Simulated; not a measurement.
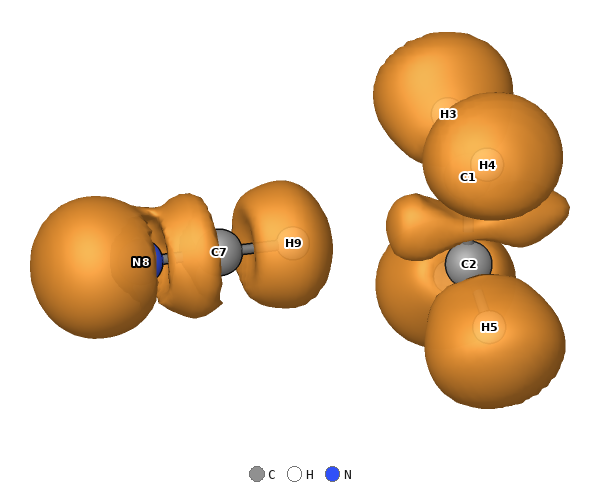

C$_{2}$H$_{4}$···HCN. Isosurface of the ELF at 0.75 (orange), seen at a tilt. Core shells and regions of very low density are left out.

Geometry: PBE0-D4/def2-TZVP.

Level of theory: RKS PBE0-D4/def2-TZVPPD.

Input file:

```
crystal:
  periodic: [false, false, false]
  atoms:
    - {symbol: C, position_ang: [0.252778, 0.763816, -1.117828]}
    - {symbol: C, position_ang: [-0.320263, -0.419191, -1.283907]}
    - {symbol: H, position_ang: [-0.333470, 1.665499, -0.975006]}
    - {symbol: H, position_ang: [1.331341, 0.880812, -1.129897]}
    - {symbol: H, position_ang: [0.265719, -1.319122, -1.438495]}
    - {symbol: H, position_ang: [-1.399089, -0.534344, -1.284569]}
    - {symbol: C, position_ang: [0.066778, -0.342788, 2.386207]}
    - {symbol: N, position_ang: [0.102385, -0.499794, 3.520981]}
    - {symbol: H, position_ang: [0.033722, -0.194987, 1.322416]}
basis:
  gaussian: {orbitals: "def2-TZVPPD.json"}
hamiltonian: {xc: pbe0, dispersion: d4}
output: {orbitals: {seedname: orbitals}}
```

Launched as:

```sh
dft run in.yaml --threads 4 --pin off --events-out ev --progress --plain --max-ram 9574MiB
```

Q: Identify the bonds, lone pairs and shells in this picture.

A: At this value the surface marks out one region between bonded C–C atoms (shared pairs), five regions around hydrogen nuclei and one region on N in which the atom's valence shell and bonds are merged. Along the contacts the grid gives the following. C1···H9 (2.63 Å): the ELF dips to about 0.05 between them: a weak contact between the two molecules. C–N (1.15 Å): the ELF peaks at about 0.85 between the atoms (a multiple bond).

Cost: the PBE0-D4/def2-TZVPPD run behind this (9 atoms in its input) took 2.8 s (wall time) on 4 threads of Arm Neoverse V1. The host was shared, and the program was a development build.
